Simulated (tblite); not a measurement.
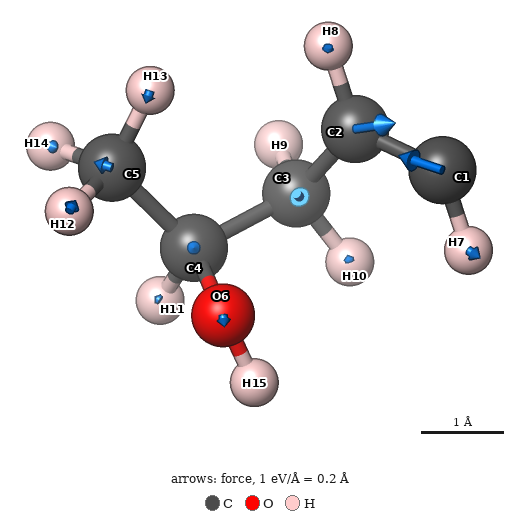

Starting geometry of C$_{5}$H$_{9}$O (multiplicity 2) with the computed forces as blue arrows. The picture is a ball-and-stick view, seen face on.

These are results of tblite, GFN2-xTB geometry optimisation, gas phase, not measurements. 

What follows when this structure is relaxed?

Answer. It isn't relaxed: the largest force vector, on C1, is 3.44 eV/Å. The final displacements have little in common with the starting forces (cosine between the two patterns 0.15). Over 124 geometry steps the energy falls by 13.9 kcal/mol. The largest move after the best rigid fit is that of H15, 1.26 Å. By element the largest moves are H 1.26 Å, O 0.36 Å, C 0.16 Å. Some distances before and after: C1–C2 1.348 → 1.292 Å, C2–C3 1.479 → 1.525 Å, C3–C4 1.516 → 1.541 Å, C3–H10 1.116 → 1.091 Å. Among the angles between lasting bonds that change: C2–C1–H7 118.3° → 138.9°, C5–C4–O6 104.3° → 111.6°, C3–C2–H8 120.4° → 114.1°. Among other motions, groups turn about C4–O6 by about 135°, C4–C5 by about 30°. The run took 0.48 s on 1 thread of Arm Neoverse V2, on a shared host.
